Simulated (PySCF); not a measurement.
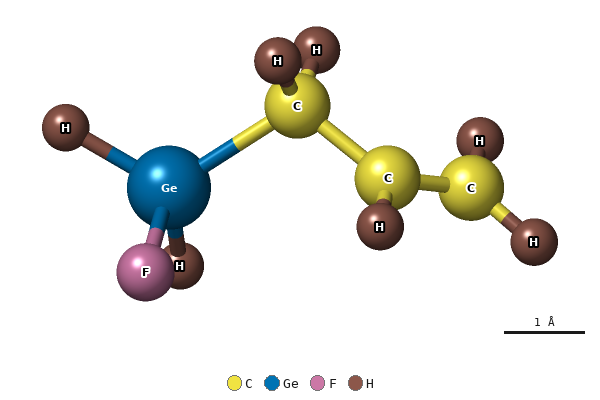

The input geometry (ball-and-stick view, seen at a tilt). Sticks mark near contacts.

NMR shielding calculation of C₃H₇FGe

System: C₃H₇FGe.
Method: GIAO PBE0/pcSseg-1 NMR shielding, non-relativistic, gas phase (PySCF 2.14.0).

The geometry comes from this level: GFN2-xTB. Figures and captions count atoms from 1; the log counts them from 0 in places.

## Input file
```
{"job": {"kind": "nmr", "xc": "PBE0", "basis": "pcSseg-1"}, "charge": 0, "multiplicity": 1}
C     -2.063110     0.252213     0.201362
C     -0.852617     0.079062     0.701427
C      0.173107    -0.832553     0.123450
Ge     1.655046     0.221122    -0.691282
F      2.288009     1.206595     0.613411
H     -2.770321     0.929916     0.647532
H     -2.399927    -0.286860    -0.670034
H     -0.537469     0.633340     1.576511
H      0.615399    -1.453279     0.906388
H     -0.265602    -1.485289    -0.630565
H      2.890873    -0.541587    -1.110935
H      1.267809     1.276635    -1.693292
```

The first line tells a small driver script what to run in PySCF; the rest is the geometry in Å.

Machine: 1 CPU thread, shared host.

Launch command:
```bash
OMP_NUM_THREADS=1 python <driver script> task.json out
```

## What the program printed
```
coarse grid: 45560 points
cycle   1  E = -2294.5105682620  dE = -3.418e-01  |g| = 1.079e+00  |ddm| = 3.101e+00
cycle   2  E = -2294.3413202970  dE =  1.692e-01  |g| = 1.483e+00  |ddm| = 1.464e+00
cycle   3  E = -2294.6294720743  dE = -2.882e-01  |g| = 2.177e-01  |ddm| = 1.006e+00
cycle   4  E = -2294.6359614250  dE = -6.489e-03  |g| = 6.527e-02  |ddm| = 1.510e-01
cycle   5  E = -2294.6365303075  dE = -5.689e-04  |g| = 7.906e-03  |ddm| = 4.613e-02
cycle   6  E = -2294.6365419298  dE = -1.162e-05  |g| = 4.142e-03  |ddm| = 9.878e-03
cycle   7  E = -2294.6365459764  dE = -4.047e-06  |g| = 1.026e-03  |ddm| = 3.762e-03
final grid: 95872 points
cycle   8  E = -2294.6364501221  dE =  3.609e-07  |g| = 1.692e-03  |ddm| = 2.668e-03
cycle   9  E = -2294.6364487706  dE =  1.352e-06  |g| = 2.871e-03  |ddm| = 3.460e-03
cycle  10  E = -2294.6364508378  dE = -2.067e-06  |g| = 1.484e-04  |ddm| = 2.145e-03
cycle  11  E = -2294.6364508430  dE = -5.187e-09  |g| = 2.311e-05  |ddm| = 1.384e-04
cycle  12  E = -2294.6364508431  dE = -9.322e-11  |g| = 6.336e-06  |ddm| = 2.125e-05
```

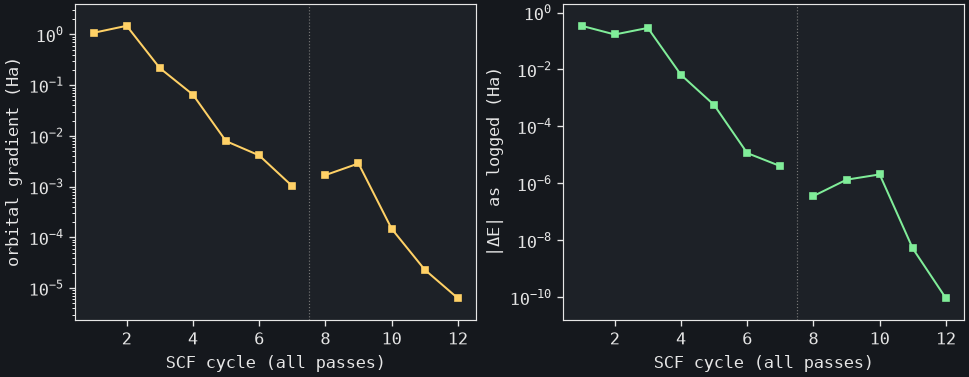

Convergence of the self-consistent field: orbital gradient and size of the energy change against the SCF cycle. The dotted line marks the change from a coarse to the final integration grid. The first 7 cycles use a coarse grid, the final grid takes over at cycle 8, and the field converges after 12 cycles in all.

```
converged SCF energy = -2294.6364508431

GIAO shielding tensors (ppm)
atom      isotropic    diamagn.    paramagn.     s11        s22        s33       span
  0 C       64.691     254.137    -189.446    -47.580     85.050    156.604    204.184
  1 C       45.448     256.144    -210.696    -78.931     49.881    165.394    244.325
  2 C      156.661     251.932     -95.271    139.694    156.004    174.285     34.592
  3 Ge    1284.600    2754.169   -1469.568   1147.251   1266.223   1440.327    293.076
  4 F      431.375     476.634     -45.259    385.320    434.952    473.852     88.532
  5 H       26.297      29.598      -3.302     23.256     25.302     30.331      7.075
  6 H       26.263      31.451      -5.188     22.646     25.667     30.477      7.831
  7 H       25.212      31.889      -6.676     22.817     23.859     28.961      6.144
  8 H       29.095      30.235      -1.140     25.200     27.480     34.605      9.405
  9 H       29.799      31.594      -1.795     25.919     28.485     34.992      9.073
 10 H       25.954      27.621      -1.667     19.456     21.355     37.051     17.595
 11 H       26.320      28.304      -1.984     20.115     22.042     36.802     16.687
```

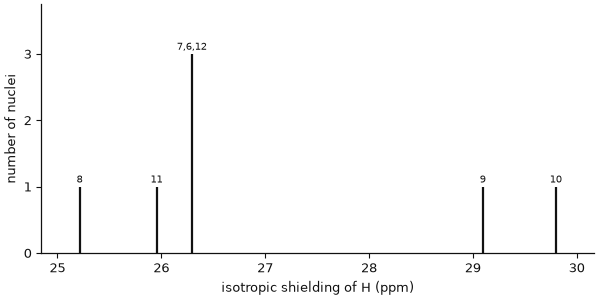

Isotropic shieldings of the hydrogen nuclei in this fixed geometry, labelled by atom number; shielding grows to the right, so chemical shift grows to the left. The least shielded is H8 (25.2 ppm), the most shielded H10 (29.8 ppm).

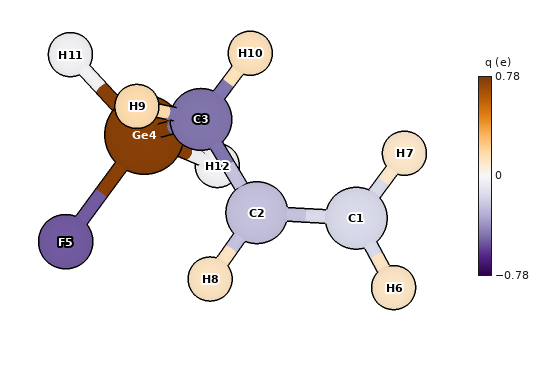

Mulliken charges, as the colour of each atom (ball-and-stick view, seen at a tilt; atoms are numbered from 1 in the order of the input; Mulliken charges depend strongly on the basis). By element: C −0.46 to −0.15, Ge +0.74, F −0.51 and H −0.03 to +0.17 e.

## Key numbers

```tsv
quantity	value
outcome	converged
total energy	−2294.636451 hartree
HOMO	−7.41 eV
LUMO	−0.32 eV
dipole moment	2.54 D
isotropic shielding, C	45.4 to 156.7 ppm
isotropic shielding, Ge	1284.6 ppm
isotropic shielding, F	431.4 ppm
isotropic shielding, H	25.2 to 29.8 ppm
wall time	13 s
peak memory	0.74 GiB
```

## Remarks

Spin–orbit coupling is left out, which matters for the heavy atoms.

Hardware used: one thread of AMD EPYC 7B13. The machine was shared with other jobs.
